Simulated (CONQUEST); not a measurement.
## Geometry relaxation, with input and output: MgBe (part 1 of 2)

The run: geometry relaxation of MgBe (2 atoms in the cell). Method and program: Kohn-Sham DFT of a periodic cell, PBE, PseudoDojo NC PBE, no spin polarisation (CONQUEST 1.3).

The structure was made by swapping elements on the sites of another compound; it need not be a known phase.

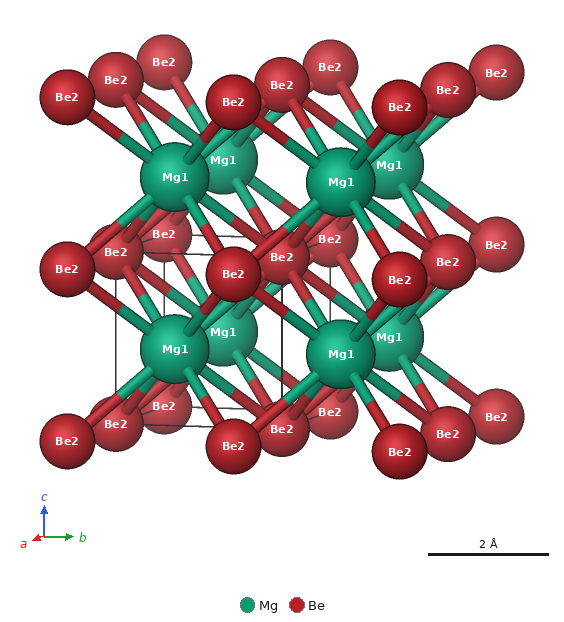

Figure 1. The input geometry (ball-and-stick view of the cell of the calculation, repeated 2 × 2 × 2, seen slightly off an axis; atoms are numbered from 1 in the order of the input). Near neighbours in the crystal (not all of them lie inside the picture): Mg has 8 Be at 2.51 Å; Be has 8 Mg at 2.51 Å.

**Input file**
```
IO.Title MgBe
IO.Coordinates coords.dat
IO.FractionalAtomicCoords T
IO.Iprint 2
IO.Iprint_init 1
General.NumberOfSpecies 2
General.PseudopotentialType hamann
AtomMove.TypeOfRun cg
Grid.GridCutoff 90
DM.SolutionMethod diagon
Diag.MPMesh T
Diag.GammaCentred T
Diag.MPMeshX 6
Diag.MPMeshY 6
Diag.MPMeshZ 6
Diag.kT 0.00183747
minE.SCTolerance 1e-7
SC.MaxIters 100
IO.AtomChargeOutput T
AtomMove.NumSteps 30
AtomMove.WriteExtXYZ T
AtomMove.OutputFreq 1
AtomMove.WriteXSF F
IO.Iprint_SC 1
IO.Iprint_DM 1
AtomMove.MaxForceTol 5e-4
AtomMove.OptCell T
AtomMove.OptCellMethod 3
AtomMove.StressTolerance 0.2
AtomMove.CGLineMin safe
%block ChemicalSpeciesLabel
1 24.310 Mg
2 9.010 Be
%endblock
```

Machine: 1 thread of AMD EPYC (Zen 5), 24 GiB of memory available, shared host.

Command:
```bash
OMP_NUM_THREADS=1 Conquest
```

**What the program printed**
```
Simulation cell dimensions:     5.4847 a0 x     5.4847 a0 x     5.4847 a0

      Atomic coordinates (a0)
         Atom         X         Y         Z  Species
            1    2.7423    2.7423    2.7423        1
            2    0.0000    0.0000    0.0000        2

WARNING: matrix size is a prime number      13

WARNING: prime: set block_size_c = block_size_r = 1

         Monkhorst-Pack mesh:   6 x   6 x   6 gamma-centred
        This calculation includes non-local pseudopotentials,
         with a maximum core radius of      9.03060065

    Job title: MgBe
    Job to be run: Combined CG atomic and cell relaxation

    Ground state search:
      Support functions represented with PAO basis
      1:1 PAO to SF mapping
      Non-spin-polarised electrons
      Solving for the K matrix using diagonalisation
      Using Fermi-Dirac smearing

    Integration grid size:     24 x   24 x   24

    Integration grid spacing:  0.229 a0 x 0.229 a0 x 0.229 a0

    Number of species:  2
    --------------------------------------------------------
    |   #  mass (au)  Charge (e)  SF Rad (a0)  NSF  Label  |
    --------------------------------------------------------
    |   1     24.310      10.000        9.370    8  Mg     |
    |   2      9.010       4.000        8.456    5  Be     |
    --------------------------------------------------------
          SCF tolerance:                 0.00000010
          SCF iterations:               100

    The functional used will be GGA PBE96

    Minimum blocs/proc is      216. Maximum blocs/proc is      216
    set_atom_dens: In set_atomic_density, electrons :      14.000000000000

    Screened ion int: energy:     -50.625441929760 Ha

    full_cg_run: starting relaxation with safemin line minimisation
    full_cg_run: tolerance:   0.0005Ha/a0 maximum steps:   30
          Harris-Foulkes Energy            :       -73.291131693454531 Ha
          Free Energy (E-TS)               :       -73.291302593565050 Ha
          Harris-Foulkes Energy            :       -73.284269528549913 Ha
          Free Energy (E-TS)               :       -73.284438733365803 Ha
          Harris-Foulkes Energy            :       -73.283298713184166 Ha
          Free Energy (E-TS)               :       -73.283466722418083 Ha
          Harris-Foulkes Energy            :       -73.283285931548704 Ha
          Free Energy (E-TS)               :       -73.283453891842100 Ha
          Harris-Foulkes Energy            :       -73.283286452271454 Ha
          Free Energy (E-TS)               :       -73.283454431228094 Ha
          Harris-Foulkes Energy            :       -73.283286004881319 Ha
          Free Energy (E-TS)               :       -73.283453973406395 Ha
          Harris-Foulkes Energy            :       -73.283285942610220 Ha
          Free Energy (E-TS)               :       -73.283453909733694 Ha
      PulayMixSC: Reached SCF tolerance of  0.47562E-08 after      7 iterations
      | Number of electrons      =        13.999997
      | GS Energy as E-(1/2)TS   =       -73.283369926171957 Ha
      | Free Energy as E-TS      =       -73.283453909733694 Ha
      |* Harris-Foulkes energy   =       -73.283285942610220 Ha
      |* DFT total energy        =       -73.283285942609439 Ha

      force: Forces on atoms (Ha/a0)
      force:  Atom   X              Y              Z
      force:     1   0.0000000000  -0.0000000000   0.0000000000
      force:     2  -0.0000000000  -0.0000000000  -0.0000000000

      force: Maximum force :        0.00000000(Ha/a0) on atom         1 in z direction
      force: Force Residual:        0.00000000 Ha/a0
      force: Total stress:        -13.43046426   -13.43046426   -13.43046426 GPa
      force: Average pressure:     13.43046426 GPa

      get_E_and_F: Change in energy during last step of electronic optimisation:  0.62271E-07

    GeomOpt - Iter:    0 MaxF:   0.00000000 Ha/a0 H:     -73.28328594 Ha MaxS:  13.43046426 GPa

WARNING:  Maximum force below threshold; consider only optimising cell

      safemin_full: seeking bracketing triplet of points

          Harris-Foulkes Energy            :       -73.286498597253342 Ha
          Free Energy (E-TS)               :       -73.286659100609810 Ha
          Harris-Foulkes Energy            :       -73.286239785460893 Ha
          Free Energy (E-TS)               :       -73.286400796625372 Ha
          Harris-Foulkes Energy            :       -73.286192086649194 Ha
          Free Energy (E-TS)               :       -73.286353510896944 Ha
          Harris-Foulkes Energy            :       -73.286191323257441 Ha
          Free Energy (E-TS)               :       -73.286352792369115 Ha
          Harris-Foulkes Energy            :       -73.286191716508043 Ha
          Free Energy (E-TS)               :       -73.286353196585054 Ha
          Harris-Foulkes Energy            :       -73.286191695804874 Ha
          Free Energy (E-TS)               :       -73.286353175332067 Ha
      PulayMixSC: Reached SCF tolerance of  0.78935E-07 after      6 iterations
      | Number of electrons      =        14.000006
      | GS Energy as E-(1/2)TS   =       -73.286272435568463 Ha
      | Free Energy as E-TS      =       -73.286353175332067 Ha
      |* Harris-Foulkes energy   =       -73.286191695804874 Ha
      |* DFT total energy        =       -73.286191695797839 Ha
      get_E_and_F: Change in energy during last step of electronic optimisation:  0.20703E-07
          Harris-Foulkes Energy            :       -73.288377549632258 Ha
          Free Energy (E-TS)               :       -73.288536595115900 Ha
          Harris-Foulkes Energy            :       -73.288173301494609 Ha
          Free Energy (E-TS)               :       -73.288331250845104 Ha
          Harris-Foulkes Energy            :       -73.288136767638633 Ha
          Free Energy (E-TS)               :       -73.288294409451723 Ha
          Harris-Foulkes Energy            :       -73.288136194866667 Ha
          Free Energy (E-TS)               :       -73.288293908436032 Ha
          Harris-Foulkes Energy            :       -73.288136485300171 Ha
          Free Energy (E-TS)               :       -73.288294199517892 Ha
          Harris-Foulkes Energy            :       -73.288136560527761 Ha
          Free Energy (E-TS)               :       -73.288294275994687 Ha
      PulayMixSC: Reached SCF tolerance of  0.56456E-07 after      6 iterations
      | Number of electrons      =        14.000015
      | GS Energy as E-(1/2)TS   =       -73.288215418261231 Ha
      | Free Energy as E-TS      =       -73.288294275994687 Ha
      |* Harris-Foulkes energy   =       -73.288136560527761 Ha
      |* DFT total energy        =       -73.288136560523782 Ha
      get_E_and_F: Change in energy during last step of electronic optimisation: -0.75228E-07
          Harris-Foulkes Energy            :       -73.290515444000334 Ha
          Free Energy (E-TS)               :       -73.290736026279475 Ha
          Harris-Foulkes Energy            :       -73.289927862465021 Ha
          Free Energy (E-TS)               :       -73.290142410930329 Ha
          Harris-Foulkes Energy            :       -73.289833431115639 Ha
          Free Energy (E-TS)               :       -73.290043059333257 Ha
          Harris-Foulkes Energy            :       -73.289830836026283 Ha
          Free Energy (E-TS)               :       -73.290040777818945 Ha
          Harris-Foulkes Energy            :       -73.289831238565711 Ha
          Free Energy (E-TS)               :       -73.290041120947222 Ha
          Harris-Foulkes Energy            :       -73.289831257466531 Ha
          Free Energy (E-TS)               :       -73.290041136770427 Ha
          Harris-Foulkes Energy            :       -73.289830927677428 Ha
          Free Energy (E-TS)               :       -73.290040804197787 Ha
      PulayMixSC: Reached SCF tolerance of  0.72830E-08 after      7 iterations
      | Number of electrons      =        14.000024
      | GS Energy as E-(1/2)TS   =       -73.289935865937608 Ha
      | Free Energy as E-TS      =       -73.290040804197787 Ha
      |* Harris-Foulkes energy   =       -73.289830927677428 Ha
      |* DFT total energy        =       -73.289830927676547 Ha
      get_E_and_F: Change in energy during last step of electronic optimisation:  0.32979E-06
          Harris-Foulkes Energy            :       -73.288390305756252 Ha
          Free Energy (E-TS)               :       -73.288733915409324 Ha
          Harris-Foulkes Energy            :       -73.287467230573768 Ha
          Free Energy (E-TS)               :       -73.287803068683075 Ha
          Harris-Foulkes Energy            :       -73.287331816249264 Ha
          Free Energy (E-TS)               :       -73.287663321022407 Ha
          Harris-Foulkes Energy            :       -73.287329060050567 Ha
          Free Energy (E-TS)               :       -73.287659549447412 Ha
          Harris-Foulkes Energy            :       -73.287328857876759 Ha
          Free Energy (E-TS)               :       -73.287659298659506 Ha
          Harris-Foulkes Energy            :       -73.287328927436107 Ha
          Free Energy (E-TS)               :       -73.287659367372910 Ha
          Harris-Foulkes Energy            :       -73.287329070707642 Ha
          Free Energy (E-TS)               :       -73.287659509360253 Ha
      PulayMixSC: Reached SCF tolerance of  0.28841E-08 after      7 iterations
      | Number of electrons      =        14.000004
      | GS Energy as E-(1/2)TS   =       -73.287494290033948 Ha
      | Free Energy as E-TS      =       -73.287659509360253 Ha
      |* Harris-Foulkes energy   =       -73.287329070707642 Ha
      |* DFT total energy        =       -73.287329070708054 Ha
      get_E_and_F: Change in energy during last step of electronic optimisation: -0.14327E-06

      safemin_full: Interpolating minimum

          Harris-Foulkes Energy            :       -73.290378412885858 Ha
          Free Energy (E-TS)               :       -73.290597287366239 Ha
          Harris-Foulkes Energy            :       -73.289954598669567 Ha
          Free Energy (E-TS)               :       -73.290176739575145 Ha
          Harris-Foulkes Energy            :       -73.289890986105704 Ha
          Free Energy (E-TS)               :       -73.290113267017531 Ha
          Harris-Foulkes Energy            :       -73.289889586541406 Ha
          Free Energy (E-TS)               :       -73.290111849645285 Ha
          Harris-Foulkes Energy            :       -73.289889361848054 Ha
          Free Energy (E-TS)               :       -73.290111621729650 Ha
          Harris-Foulkes Energy            :       -73.289889734638507 Ha
          Free Energy (E-TS)               :       -73.290111997861700 Ha
      PulayMixSC: Reached SCF tolerance of  0.99027E-07 after      6 iterations
      | Number of electrons      =        14.000017
      | GS Energy as E-(1/2)TS   =       -73.290000866250111 Ha
      | Free Energy as E-TS      =       -73.290111997861700 Ha
      |* Harris-Foulkes energy   =       -73.289889734638507 Ha
      |* DFT total energy        =       -73.289889734620090 Ha

      force: Forces on atoms (Ha/a0)
      force:  Atom   X              Y              Z
      force:     1   0.0000000000  -0.0000000000   0.0000000001
      force:     2  -0.0000000000  -0.0000000000  -0.0000000000

      force: Maximum force :        0.00000000(Ha/a0) on atom         1 in z direction
      force: Force Residual:        0.00000000 Ha/a0
      force: Total stress:          0.25713326     0.25713326     0.25713326 GPa
      force: Average pressure:     -0.25713326 GPa

      get_E_and_F: Change in energy during last step of electronic optimisation: -0.37279E-06

      safemin_full: exit after    5 iterations with enthalpy      -73.2898897346 Ha

      Simulation cell dimensions:     5.8751 a0 x     5.8751 a0 x     5.8751 a0

      Atomic coordinates (a0)
         Atom         X         Y         Z  Species
            1    2.9375    2.9375    2.9375        1
            2   -0.0000   -0.0000   -0.0000        2

    GeomOpt - Iter:    1 MaxF:   0.00000000 Ha/a0 H:     -73.28988973 Ha MaxS:   0.25713326 GPa/
    Force Residual:              0.00000000 Ha/a0
    Maximum force:               0.00000000 Ha/a0
    Force tolerance:             0.00050000 Ha/a0
    Maximum stress:              0.25713326 GPa
    Stress tolerance:            0.20000000 GPa
    Change in stress:           10.66977895 GPa
    Enthalpy change:            -0.00660379 Ha
    Enthalpy tolerance:          0.00001000 Ha

      safemin_full: seeking bracketing triplet of points
```

The PBE cell relaxation behind this took 54 s (wall time) on one thread of AMD EPYC 9B45 (Zen 5). The machine was shared with other jobs, which can slow a run.
